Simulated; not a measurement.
**SnS2 monolayer (1T): modes against biaxial strain in the plane of the sheet**

Aim: how do the optical modes of SnS2 monolayer (1T) shift and split under this strain?

Program: an electronic-structure code. Level of theory: DFT PBE, scalar-relativistic, plane waves, PAW; PAW set soft_1. Results are calculated unless marked as measured.

### Step 1. The structure

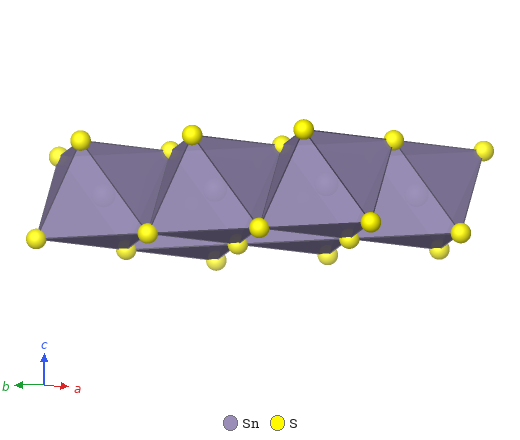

Start, viewed from a free direction; tin purple, sulfur yellow. 1×2×1 cells are drawn. Some periodic images of atoms are drawn too.

The cell holds 3 atoms: 1 Sn and 2 S. Its edges and angles: a = 3.670 Å, b = 3.670 Å, c = 29.504 Å, α = 90.0°, β = 90.0°, γ = 120.0°. Vacuum lies along c. The height across the vacuum is the one that the program set for its solve, not the one typed.

### Step 2. A rough relaxation first

The start is far from rest, so a relaxation with loose tolerances brings it close first. The program lengthens the typed cell of 20.0 Å along the normal to 29.5 Å, as its cut-off of the electrostatics needs, and moves no atom.

Input file input.yaml:

```yaml
crystal:
  lattice:
    - [3.67, 0.0, 0.0]
    - [-1.835, 3.17831, 0.0]
    - [0.0, 0.0, 20.0]
  atoms:
    - { symbol: Sn, position: [0.0, 0.0, 0.5] }
    - { symbol: S, position: [0.333333, 0.666667, 0.5713] }
    - { symbol: S, position: [0.666667, 0.333333, 0.4287] }
  periodic: [true, true, false]
kpoints:
  mp_grid: { grid: [6, 6, 1] }
hamiltonian:
  xc: pbe
  pseudopotentials: { kind: paw, paw: { folder: soft_1 } }
scf:
  occupations: { method: gaussian, width: 0.1 }
output:
  forces: true
  stress: true
  eigenvalues: true
relax:
  adjacent_minimum: "off"
  f_tol: 0.05
  max_steps: 80
  cell: { stress_2d_tol: 0.02 }
```

The run is started by

```
$ dft run input.yaml --threads 4 --pin off --max-ram 16384MiB --backend cpu --events-out ev --progress --plain --runs-dir out
```

Numbers of over 12 decimals in the logs are rounded to 6 here.

The log of the run:

```text
[...]
F+E_penalty+E_count = -7829.55016271 eV   max|allowed force component| = 7.525e-5 eV/Å   (the final SCF, on the basis selected at the relaxed cell)
  cell:  # Å, volume = 350.3394 Å³
    - [3.702872, 0.0, 0]
    - [-1.851436, 3.206782, 0]
    - [0, 0, 29.504]
  atoms:
    - { symbol: Sn, position: [0, 0, 0.338937] }
    - { symbol: S, position: [0.333333, 0.666667, 0.389013] }
    - { symbol: S, position: [0.666667, 0.333333, 0.288861] }
[key lines of the parts left out:]
SCF converged after 7 iterations
Free energy (F): -7829.550163 eV
Fermi energy:    -6.040690 eV
P = ½ c Tr σ = 0.0072 N/m
```

The job ended after 5.2 s (4 threads of Arm Neoverse V2, shared host; peak memory 0.55 GiB; 19 s of CPU time).

Step by step:

```tsv
step	energy less that of the first step (eV)	largest force component (eV/Å)	volume (Å³)
1	0.0000	0.6907	344.15
2	0.0061	0.6919	343.68
3	-0.0475	0.0273	348.68
4	-0.0479	0.0041	349.83
5	-0.0480	0.0001	350.34
6*	-0.0481	0.0001	350.34
```

Relaxation steps marked * repeat the geometry before them on a plane-wave basis chosen anew for their cell, so energy and pressure can jump there. Relaxation step 2 was tried and not accepted.

The run keeps the 12 symmetry operations that it works with, so distortions that break them were not tested.

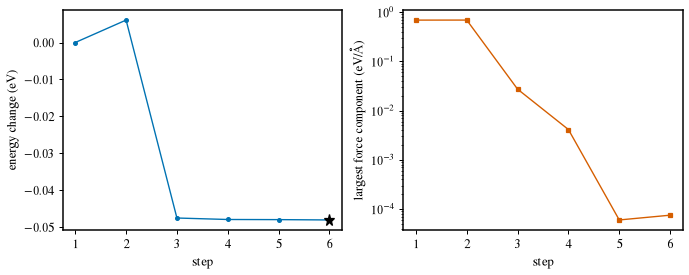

Energy and largest force along the relaxation. Stars mark steps on a basis chosen anew.

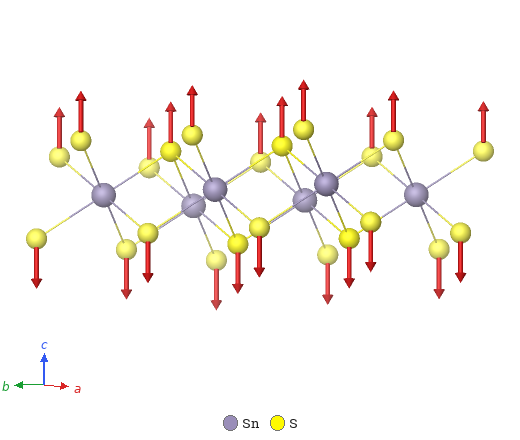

Displacements in the relaxation, exaggerated, measured against the changing cell; the longest in the cell stands for 0.05 Å. 1×2×1 cells are drawn. Some periodic images of atoms are drawn too.

```tsv
cell as run	before	after	change
a (Å)	3.670	3.703	+0.9 %
b (Å)	3.670	3.703	+0.9 %
```

The atoms that moved most (Å, along periodic axes as changes of fractional coordinates times the final cell, across vacuum about the mean position):

```tsv
atom	dx	dy	dz	length
S3	0.000	0.000	-0.051	0.051
S2	0.000	0.000	0.051	0.051
```

The relaxed structure:

```cif
data_structure
_symmetry_space_group_name_H-M 'P 1'
_symmetry_Int_Tables_number 1
_cell_length_a 3.7029
_cell_length_b 3.7029
_cell_length_c 29.5040
_cell_angle_alpha 90.000
_cell_angle_beta 90.000
_cell_angle_gamma 120.000
_cell_volume 350.34
loop_
_atom_site_label
_atom_site_type_symbol
_atom_site_fract_x
_atom_site_fract_y
_atom_site_fract_z
_atom_site_occupancy
Sn1 Sn 0.00000 0.00000 0.33894 1
S2 S 0.33333 0.66667 0.38901 1
S3 S 0.66667 0.33333 0.28886 1
```

Numbers from this step:

| Property | Result |
| --- | --- |
| gap on the k-mesh | 1.574 eV |
| area per atom | 3.958 Å² |

The relaxation ends with a largest force component of 7.5e-5 eV/Å.

### Step 3. Relaxation

Harmonic phonons are second derivatives at a point where the forces vanish, and they are wanted at zero stress, so atoms and cell are relaxed first.

Input file input.yaml:

```yaml
crystal:
  lattice:
    - [3.7028723551, 0.0, 0.0]
    - [-1.8514361776, 3.2067815265, 0.0]
    - [0.0, 0.0, 29.504]
  atoms:
    - { symbol: Sn, position: [0.0, 0.0, 0.3389370933] }
    - { symbol: S, position: [0.3333333333, 0.6666666667, 0.3890131407] }
    - { symbol: S, position: [0.6666666667, 0.3333333333, 0.2888610458] }
  periodic: [true, true, false]
kpoints:
  mp_grid: { grid: [9, 9, 1] }
hamiltonian:
  xc: pbe
  pseudopotentials: { kind: paw, paw: { folder: soft_1 } }
scf:
  occupations: { method: gaussian, width: 0.02 }
output:
  forces: true
  stress: true
  eigenvalues: true
  write_density: true
  write_potential: true
  elf: true
  volumetric_format: npy
relax:
  adjacent_minimum: "off"
  f_tol: 0.005
  max_steps: 80
  cell: { stress_2d_tol: 0.02 }
```

The log of the run:

```text
[...]
Crystal: 3 atoms, lattice volume = 350.339 Å³
Basis set: ecut = 420 eV, 6843 PW (Γ), exchange–correlation on 50×50×400 points (8 copies of the dense FFT grid, shifted against one another)
Bands: 17, of which v1, the nominal top of the filled ones, is band 13 counted from 1 (12 counted from 0)
Symmetry: 12 space group operations
[...]
k-points: 12 of 81
[...]
SCF iter   1: F=—  HF=-7830.083157 eV  |F-HF|=—  |Δ(HF+E_count)|=         —  Δρ=1.81e-2  dr2=1.88e0  ethr=3.10e-3  ⟨swp⟩=16.8  Hψ=2223  notcnv=0
[...]
SCF iter  10: F=-7829.555455 eV  HF=-7829.555455 eV  |F-HF|=3.55e-11  |Δ(HF+E_count)|=  2.36e-11  Δρ=5.10e-8  dr2=8.56e-12  ethr=2.81e-12  ⟨swp⟩=9.2  Hψ=1642  notcnv=0
SCF 1 converged in 10 iterations: F = -7829.555455 eV  dr2 = 8.56e-12
[...]
relax step   1: F+E_penalty+E_count = -7829.55545523 eV  Δ(F+E_penalty+E_count) = +0.000e0 eV  max|allowed force component| = 4.818e-3 eV/Å  Δτ_max = 0.0000 Å  P = -0.025 N/m  Ω = 350.339 Å³  fix = [c, alpha, beta]  reactions: c -0.000 N/m  (10 SCF iters, dr2 threshold 1.00e-7 eV, accepted)
Crystal: 3 atoms, lattice volume = 350.009 Å³
Basis set: ecut = 420 eV, 6831 PW (Γ), exchange–correlation on 50×50×400 points (8 copies of the dense FFT grid, shifted against one another)
[...]
SCF iter   6: F=-7829.555460 eV  HF=-7829.555460 eV  |F-HF|=6.66e-10  |Δ(HF+E_count)|=   1.61e-9  Δρ=3.66e-7  dr2=7.75e-10  ethr=3.66e-12  ⟨swp⟩=13.2  Hψ=2031  notcnv=0
SCF 2 converged in 6 iterations: F = -7829.555460 eV  dr2 = 7.75e-10
relax step   2: F+E_penalty+E_count = -7829.55545957 eV  Δ(F+E_penalty+E_count) = -4.344e-6 eV  max|allowed force component| = 1.121e-2 eV/Å  Δτ_max = 0.0022 Å  P = -0.012 N/m  Ω = 350.009 Å³  energy of the carried Pulay correction = +5.035e-6 eV  fix = [c, alpha, beta]  (6 SCF iters, dr2 threshold 9.51e-10 eV, rejected (line search))
Crystal: 3 atoms, lattice volume = 350.155 Å³
[...]
SCF iter   8: F=-7829.555469 eV  HF=-7829.555469 eV  |F-HF|=1.91e-11  |Δ(HF+E_count)|=  1.64e-11  Δρ=1.33e-8  dr2=7.07e-13  ethr=1.00e-12  ⟨swp⟩=10.3  Hψ=1425  notcnv=0
SCF 3 converged in 8 iterations: F = -7829.555469 eV  dr2 = 7.07e-13
relax step   3: F+E_penalty+E_count = -7829.55546891 eV  Δ(F+E_penalty+E_count) = -1.369e-5 eV  max|allowed force component| = 9.596e-4 eV/Å  Δτ_max = 0.0009 Å  P = -0.013 N/m  Ω = 350.155 Å³  energy of the carried Pulay correction = +2.817e-6 eV  fix = [c, alpha, beta]  reactions: c -0.000 N/m  (8 SCF iters, accepted)
[...]
SCF iter  12: F=-7829.555467 eV  HF=-7829.555467 eV  |F-HF|=2.00e-11  |Δ(HF+E_count)|=  1.36e-11  Δρ=8.44e-9  dr2=3.24e-13  ethr=1.00e-12  ⟨swp⟩=10.1  Hψ=1345  notcnv=0
SCF 4 converged in 12 iterations: F = -7829.555467 eV  dr2 = 3.24e-13
relax step   4: F+E_penalty+E_count = -7829.55546652 eV  Δ(F+E_penalty+E_count) = +2.396e-6 eV  max|allowed force component| = 9.593e-4 eV/Å  Δτ_max = 0.0000 Å  P = -0.013 N/m  Ω = 350.155 Å³  fix = [c, alpha, beta]  reactions: c -0.000 N/m  stress off target by 1.25e-2 N/m on what of the cell is left free  SCF on the basis re-selected at this cell (its energy is not comparable with the rows above)  (12 SCF iters)
basis re-selected at this cell: Δ(F+E_penalty+E_count) = +2.396e-6 eV, ΔP = -0.000 N/m vs the last step (what re-selecting the basis moved, of the pressure what is left beyond the Pulay correction that the steps carried, after the strain that the cell walked since its last selection, with what the two solves' SCF thresholds leave and, on support functions, any second-order correction that the steps lacked; it is no m [...]
SCF converged after 12 iterations
Free energy (F): -7829.555467 eV
[...]
Internal energy: -7829.555467 eV  (E = F + TS)
E sigma→0 (E₀):  -7829.555467 eV
Fermi energy:    -6.018413 eV
[...]
--- Forces (eV/Å), atoms counted from 1 ---
  atom   1  Sn     0.00000000    -0.00000000     0.00000000
  atom   2  S      0.00000000    -0.00000000    -0.00095934
  atom   3  S     -0.00000000     0.00000000     0.00095934
  max |Σ_I F_I| component: 5.55e-17 eV/Å
--- 2D stress c σ (N/m, compression-positive) ---
       -0.012541      -0.000000       0.000000
       -0.000000      -0.012541       0.000000
        0.000000       0.000000      -0.000000
  P = ½ c Tr σ = -0.0125 N/m
--- Band table (eV; the first three rows and the last of 12) ---
  k-point 0: bands = [... 9 lower, -7.2990, -7.2990, -6.9308, -6.9308, -4.5174, -3.0352, -1.4274, -1.4274]
  k-point 1: bands = [... 9 lower, -7.6520, -7.5086, -7.4056, -6.8368, -4.0848, -2.4482, -1.5502, -1.1432]
  k-point 2: bands = [... 9 lower, -8.2687, -8.2180, -7.3809, -6.8616, -4.1434, -2.0168, -0.7632, -0.5833]
  k-point 11: bands = [... 9 lower, -10.2494, -9.8312, -7.3932, -7.3932, -4.1725, -0.6422, -0.6422, 0.6391]
--- Relaxed structure (3 steps of the walk, 2 accepted, 1 SCFs on fresh bases) ---
[...]
cell:  # Å, volume = 350.1545 Å³
    - [3.701895, 2.8859869684007077e-11, 0]
    - [-1.850948, 3.205935, 0]
    - [0, 0, 29.504]
  atoms:
    - { symbol: Sn, position: [0, 0, 0.338937] }
    - { symbol: S, position: [0.333333, 0.666667, 0.389044] }
    - { symbol: S, position: [0.666667, 0.333333, 0.288831] }
```

Wall time 6.3 s (4 threads); peak memory 0.61 GiB.

Little changed from the start: no atom moved by 0.005 Å and no cell edge by 0.1 %.

Numbers from this step:

```yaml
gap_on_the_k_mesh: 1.637 eV
area_per_atom: 3.956 Å²
```

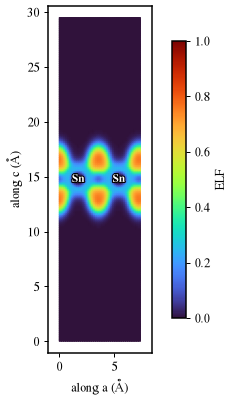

ELF in the ac plane at fractional y = 0.000, with atoms of Sn within 0.2 Å of it. It is the smooth field of the valence electrons, not physical close to the nuclei. The map starts off the cell's origin, so that atoms lie inside it.

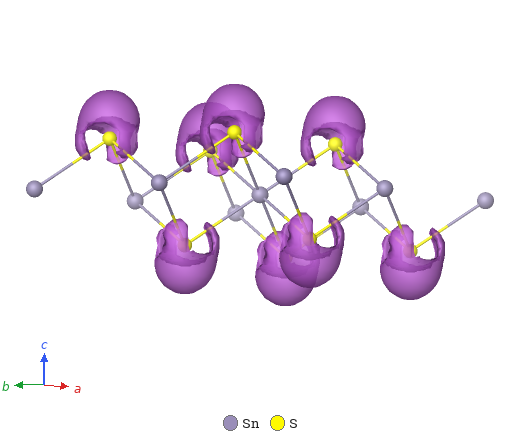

Surface of ELF = 0.85. 2×2×1 cells are drawn.

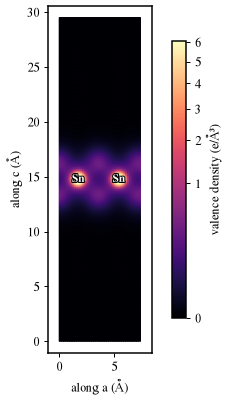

Valence density in the ac plane at fractional y = 0.000, with atoms of Sn within 0.2 Å of it. It is the smooth field of the valence electrons, not physical close to the nuclei. The map starts off the cell's origin, so that atoms lie inside it. The colour scale is stretched toward low values.

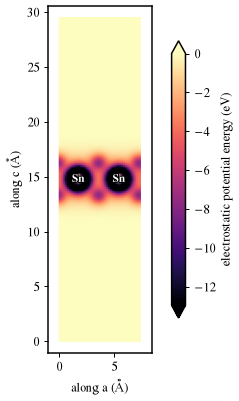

Electrostatic potential energy in the ac plane at fractional y = 0.000, with atoms of Sn within 0.2 Å of it. With pseudopotentials it is smooth inside the atoms' cores, unlike the true potential. The map starts off the cell's origin, so that atoms lie inside it.

### Step 4. Tight relaxation

Phonons need small forces and stress, so the relaxation is finished with tight tolerances on 9×9×1 k points.

input.yaml, the sections that differ from step 3:

```yaml
crystal:
  lattice:
    - [3.7018951047, 0.0, 0.0]
    - [-1.8509475524, 3.2059352028, 0.0]
    - [0.0, 0.0, 29.504]
  atoms:
    - { symbol: Sn, position: [0.0, 0.0, 0.3389370933] }
    - { symbol: S, position: [0.3333333333, 0.6666666667, 0.3890436592] }
    - { symbol: S, position: [0.6666666667, 0.3333333333, 0.2888305273] }
  periodic: [true, true, false]
scf:
  occupations: { method: fixed }
relax:
  adjacent_minimum: "off"
  f_tol: 0.001
  max_steps: 60
  cell: { stress_2d_tol: 0.002 }
# kpoints, hamiltonian, output: as in step 3
```

The log of the run:

```text
[...]
Crystal: 3 atoms, lattice volume = 350.155 Å³
Basis set: ecut = 420 eV, 6831 PW (Γ), exchange–correlation on 50×50×400 points (8 copies of the dense FFT grid, shifted against one another)
Bands: 17, of which v1, the nominal top of the filled ones, is band 13 counted from 1 (12 counted from 0)
Symmetry: 12 space group operations
[...]
k-points: 12 of 81
[...]
--- Relaxed structure (2 steps of the walk, 2 accepted, 1 SCFs on fresh bases) ---
[...]
cell:  # Å, volume = 350.0752 Å³
    - [3.701476, 2.886435837647989e-11, 0]
    - [-1.850738, 3.205572, 0]
    - [0, 0, 29.504]
  atoms:
    - { symbol: Sn, position: [0, 0, 0.338937] }
    - { symbol: S, position: [0.333333, 0.666667, 0.389045] }
    - { symbol: S, position: [0.666667, 0.333333, 0.288829] }
[key lines of the parts left out:]
SCF converged after 8 iterations
Free energy (F): -7829.555467 eV
Fermi energy:    -6.836090 eV
P = ½ c Tr σ = -0.0009 N/m
```

Run time: 4.7 s. Hardware: 4 threads; peak memory 0.6 GiB.

Little changed from the start: no atom moved by 0.005 Å and no cell edge by 0.1 %.

This step gave:

- area per atom: 3.955 Å²

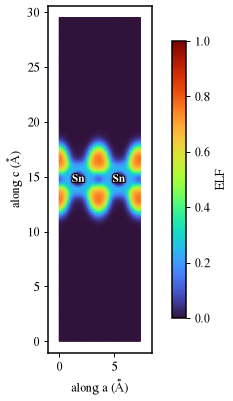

ELF in the ac plane at fractional y = 0.000, with atoms of Sn within 0.2 Å of it. It is the smooth field of the valence electrons, not physical close to the nuclei. The map starts off the cell's origin, so that atoms lie inside it.

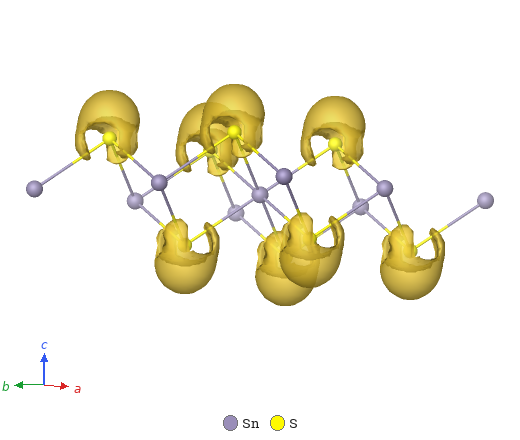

Surface of ELF = 0.85. 2×2×1 cells are drawn.

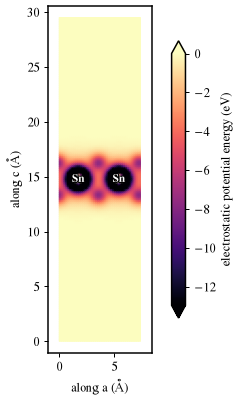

Electrostatic potential energy in the ac plane at fractional y = 0.000, with atoms of Sn within 0.2 Å of it. With pseudopotentials it is smooth inside the atoms' cores, unlike the true potential. The map starts off the cell's origin, so that atoms lie inside it.

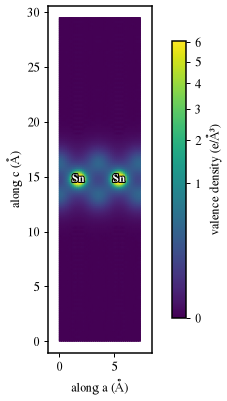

Valence density in the ac plane at fractional y = 0.000, with atoms of Sn within 0.2 Å of it. It is the smooth field of the valence electrons, not physical close to the nuclei. The map starts off the cell's origin, so that atoms lie inside it. The colour scale is stretched toward low values.

The largest force component left is 0.13 meV/Å, within the tolerances set.

### Step 5. Modes at rest

The force constants come from the linear response of the density to a displacement.

The modes at rest are the reference of the series.

input.yaml, the sections that differ from step 4:

```yaml
crystal:
  lattice:
    - [3.7014757281, 0.0, 0.0]
    - [-1.8507378641, 3.205572012, 0.0]
    - [0.0, 0.0, 29.504]
  atoms:
    - { symbol: Sn, position: [0.0, 0.0, 0.3389370933] }
    - { symbol: S, position: [0.3333333333, 0.6666666667, 0.3890449695] }
    - { symbol: S, position: [0.6666666667, 0.3333333333, 0.288829217] }
  periodic: [true, true, false]
output:
  eigenvalues: true
phonons:
  method: dfpt
# kpoints, hamiltonian, scf: as in step 4
# relax: removed
```

The log of the run:

```text
Warning: crystal.symmetry: narrowed to the stabiliser of the run's FFT grids — unitary ops 12 → 6. A phonons.method: dfpt run fills in the rows of the dynamical matrix that it does not solve by its symmetry operations, which is exact only for operations that map its FFT grids onto themselves: filled in by any other, the frequencies could depend on the order in which like atoms are typed, or, by more than the grids' own error, on where the crystal sits among the grids' points. Excluded: 6 operations. The run can therefore solve more perturbations, solve them on more k-points, or both, and cost more. [rest of the remark cut]
[...]
Crystal: 3 atoms, lattice volume = 350.075 Å³
Basis set: ecut = 420 eV, 6831 PW (Γ), exchange–correlation on 50×50×400 points (8 copies of the dense FFT grid, shifted against one another)
Bands: 17, of which v1, the nominal top of the filled ones, is band 13 counted from 1 (12 counted from 0)
Symmetry: 12 space group operations
k-points: 25 of 81 (irreducible under 2 space group operations, time reversal used)
[...]
SCF iter   1: F=—  HF=-7830.082493 eV  |F-HF|=—  |Δ(HF+E_count)|=         —  Δρ=1.79e-2  dr2=1.81e0  ethr=3.10e-3  ⟨swp⟩=8.0  Hψ=2717  notcnv=0  defer=44
[...]
SCF iter  10: F=-7829.555467 eV  HF=-7829.555467 eV  |F-HF|=7.55e-11  |Δ(HF+E_count)|=  2.71e-10  Δρ=9.86e-8  dr2=2.88e-11  ethr=1.00e-12  ⟨swp⟩=25.1  Hψ=5573  notcnv=0
SCF 1 converged in 10 iterations: F = -7829.555467 eV  dr2 = 2.88e-11
[...]
DFPT response loops at Γ: preconditioner auto → none (the input reference at scf.mixing.eps_inf says where Resta's filter doesn't serve); β = 0.50; Broyden in place of MSR1
SCF converged after 10 iterations
Free energy (F): -7829.555467 eV
[...]
Internal energy: -7829.555467 eV  (E = F + TS)
E sigma→0 (E₀):  -7829.555467 eV
Fermi energy:    -6.836083 eV
[...]
--- Band table (eV; the first three rows and the last of 25) ---
  k-point 0: bands = [... 9 lower, -7.2983, -7.2983, -6.9301, -6.9301, -4.5153, -3.0338, -1.4261, -1.4261]
  k-point 1: bands = [... 9 lower, -7.6514, -7.5091, -7.4052, -6.8361, -4.0827, -2.4467, -1.5491, -1.1417]
  k-point 2: bands = [... 9 lower, -8.2689, -8.2175, -7.3813, -6.8610, -4.1419, -2.0155, -0.7622, -0.5818]
  k-point 24: bands = [... 9 lower, -9.7327, -8.6793, -7.7747, -7.0495, -4.1173, -1.1441, -0.4795, -0.1175]
--- Phonons (Γ-DFPT): 6 representative perturbations + reference, on 25 of 81 k-points (Σ response iterations 30) ---
  ASR residual: 2.035e-4 → 0.000e0 eV/Å²; symmetrization residual: 1.378e-5 eV/Å²
  The last average, over the group as it would stand without the narrowing to the FFT grids, took up to 1.251e-6 eV/Å² of the zone centre's force constants
  ASR residual per site (eV/Å²): 2.04e-4 1.25e-4 1.24e-4
  Γ frequencies (cm⁻¹): 0.00 0.00 0.00 187.20 187.20 193.95 193.95 294.95 343.07
  non-analytic LO–TO correction: not included (Born effective charges unavailable; polar crystals: no LO–TO splitting at Γ)
```

Run time: 28 s. Hardware: 4 threads; peak memory 0.97 GiB.

Reading the cycles: dr2 is the Hartree energy of the density residual (eV), the measure of convergence; HF is the Harris–Foulkes estimate of the energy, which meets the free energy F at convergence.

Numbers from this step:

| Quantity | Value |
| --- | --- |
| sum-rule residual before enforcement | 2.04e-4 eV/Å² |
| point group | -3m |
| highest optical mode at the zone centre (no LO-TO term) | 343.1 cm⁻¹ |
| lowest optical zone-centre mode | 187.2 cm⁻¹ |

Without the LO-TO term. Patterns of degenerate modes are one choice out of their space. The modes at Γ (shares of kinetic energy by element, %):

```tsv
mode	frequency (cm⁻¹)	symmetry	Sn %	S %
1	0.0	acoustic	65	35
2	0.0	acoustic	65	35
3	0.0	acoustic	65	35
4	187.2	Eg	0	100
5	187.2	Eg	0	100
6	193.9	Eu	35	65
7	193.9	Eu	35	65
8	294.9	A1g	0	100
9	343.1	A2u	35	65
```

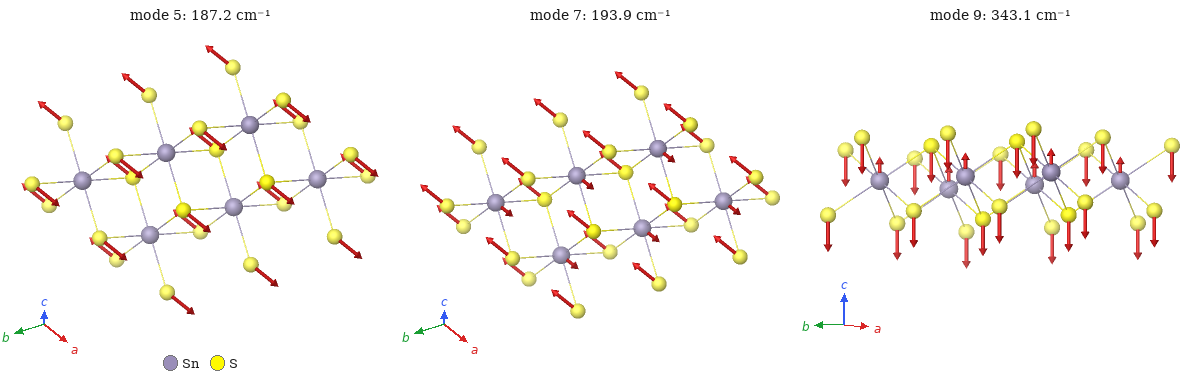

Displacement patterns of modes 5, 7 and 9 at Γ; arrows are exaggerated. 1×2×1 cells are drawn. Some periodic images of atoms are drawn too.

Before it was imposed, the acoustic sum rule was missed by 2.0e-4 eV/Å². Small misses are needed for a sound result but don't prove that mesh and cutoff are converged. The lowest optical mode is real, 187 cm⁻¹.

(Continued in part 2 of 2.)

[Logs are printed without paths, hosts, clocks, repeated set-up lines and the standing remarks that a program may print on its own settings, such as how far it seeks lower states.]

[Hosts, paths, dates, database ids (printed as entryN), source tags and the programs' standing remarks are cut or masked in the printed files.]
